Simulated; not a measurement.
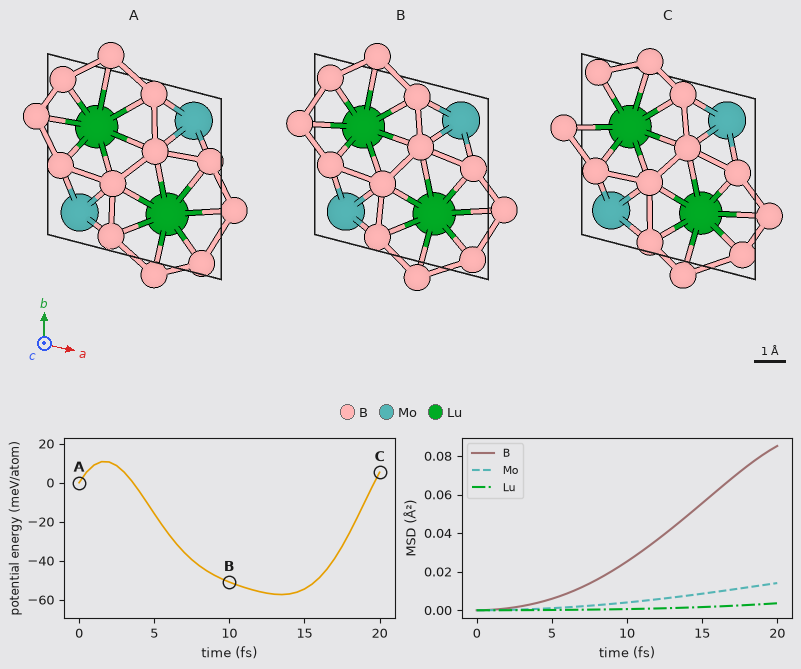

First-principles dynamics of a 12-atom cell of LuB₄Mo, 20 fs long. Frames (A at 0 fs, B at 10 fs, C at 20 fs) and the history of the run. A ball-and-stick model of the simulation cell, seen along the c axis. Bonds to atoms that aren't drawn are left out.

Level of theory: DFT, PAW plane waves, PBE. Settings: plane-wave cutoff 420 eV; k-point mesh 3 × 3 × 4; Fermi-Dirac smearing 0.05 eV; constant energy (NVE); velocities drawn for 1200 K; time step 0.5 fs.

> Describe the run.

Root-mean-square distances from the starting positions over the second half, with the common drift of all atoms taken out: B 0.24 Å, Mo 0.09 Å, Lu 0.04 Å. The run lasts only 20 fs, too short to tell vibration from diffusion. Over the second half the temperature averages 1550 K (spread ±163 K). The potential energy is still drifting at the end, so the run hasn't reached equilibrium. The potential energy in the second half lies on average 41.6 meV per atom below the first frame. The first frame is far from relaxed (forces up to 7.0 eV/Å), so much of the motion is the structure settling.

The run took 7.2 min on 2 threads of Arm Neoverse N1, on a shared host, peak memory 0.57 GiB.
